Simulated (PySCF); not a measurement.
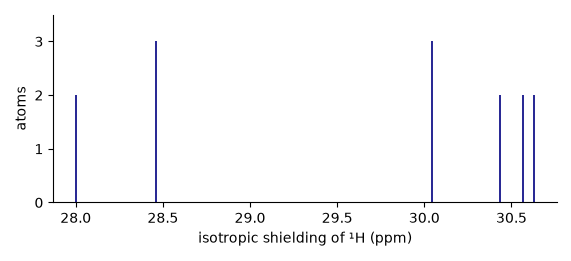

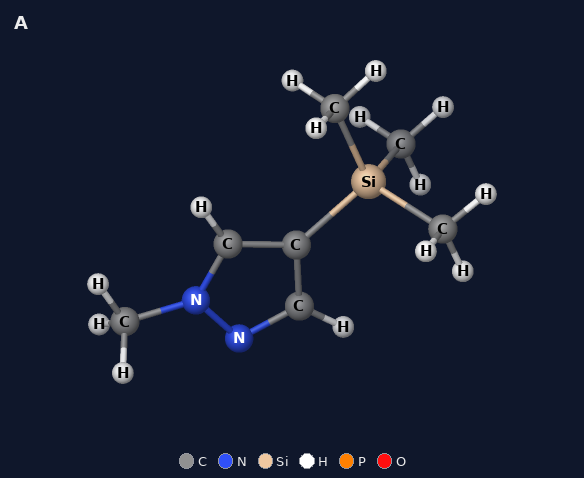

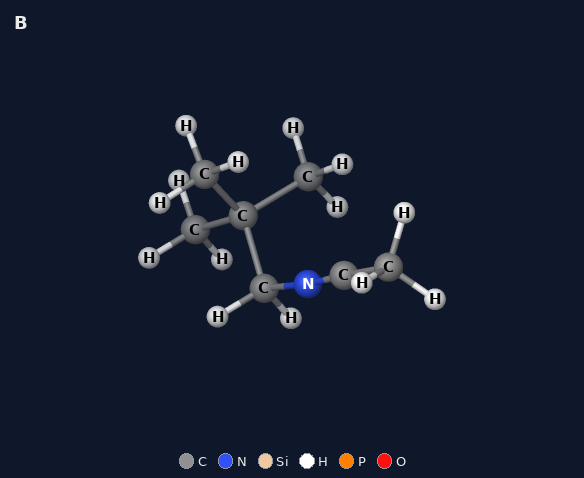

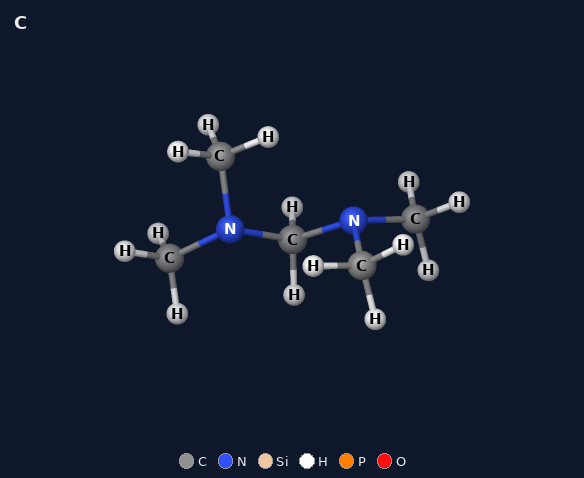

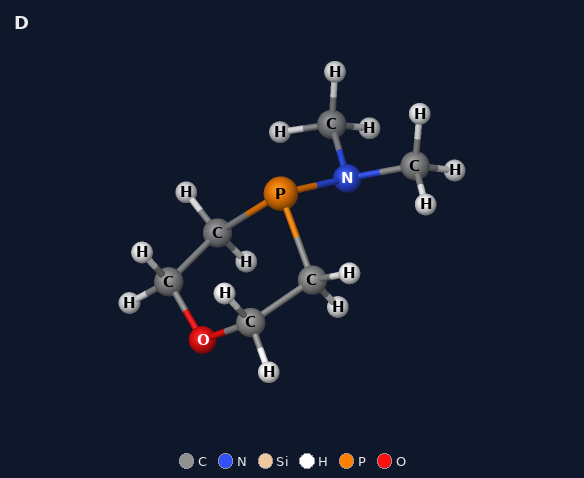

The sticks are computed shieldings of one of the molecules, for one fixed geometry (GFN2-xTB) with near-equal lines merged to their mean. Low shielding means a high chemical shift. Method: GIAO PBE0/pcSseg-1 NMR shielding, non-relativistic, gas phase (PySCF 2.14.0).

**Which molecule gives this pattern?**

B, `CC#[N+]CC(C)(C)C`. Its 14 H atoms give lines at 28.00 (2 atoms), 28.46 (3 atoms), 30.04 (3 atoms), 30.43 (2 atoms), 30.57 (2 atoms), 30.63 (2 atoms) ppm.

The geometry is semi-empirical. Around P, Si such bond lengths and angles can be off by a tenth of an ångström or more and by several degrees, and values that hang on the shape move with them.

Run times: 4 timed runs behind this (PBE0/pcSseg-1 NMR shielding; inputs of 21 to 24 atoms) took 29 s to 2.3 min of wall time each, on one thread (processor not recorded).
